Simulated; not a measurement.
# How the lattice of PtC takes up heat

PtC (space group F4̄3m, No. 216), a = 4.718 Å. The phonons behind the curve were computed with PBE by linear response on a 4 × 4 × 4 mesh of wavevectors (a plane-wave cutoff of 420 eV and 16 × 16 × 16 k-points), at the computed lattice constants.

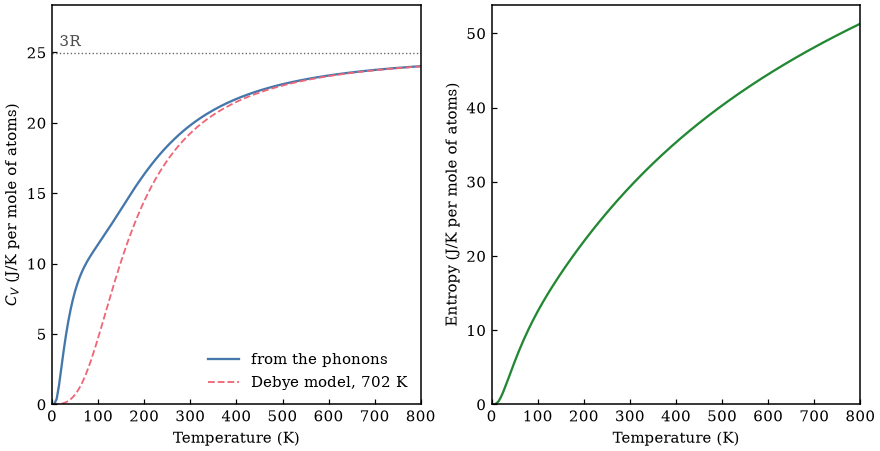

At 300 K the heat capacity is 19.8 J/K per mole of atoms, 79 % of the classical 3R = 24.9. It passes half of the classical value at 122 K. The highest phonon frequency is 612 cm⁻¹, which corresponds to 880 K: far below that temperature the stiffest modes are hardly excited. The dashed line is a Debye model with 702 K, taken from the second moment of the spectrum. It departs most near 65 K, where it is 7.9 J/K lower than the sum over the computed modes. The vibrational entropy at 300 K is 29.2 J/K per mole of atoms. All of this is harmonic, at constant volume.

This is a hypothetical crystal: its structure was drawn up for calculations, not measured.

Measured cost: 8 min on 4 threads of Arm Neoverse V1, shared host (DFPT phonons, PBE, PtC, 2 atoms, k-mesh 16×16×16, cutoff 420 eV, q-mesh 4×4×4).
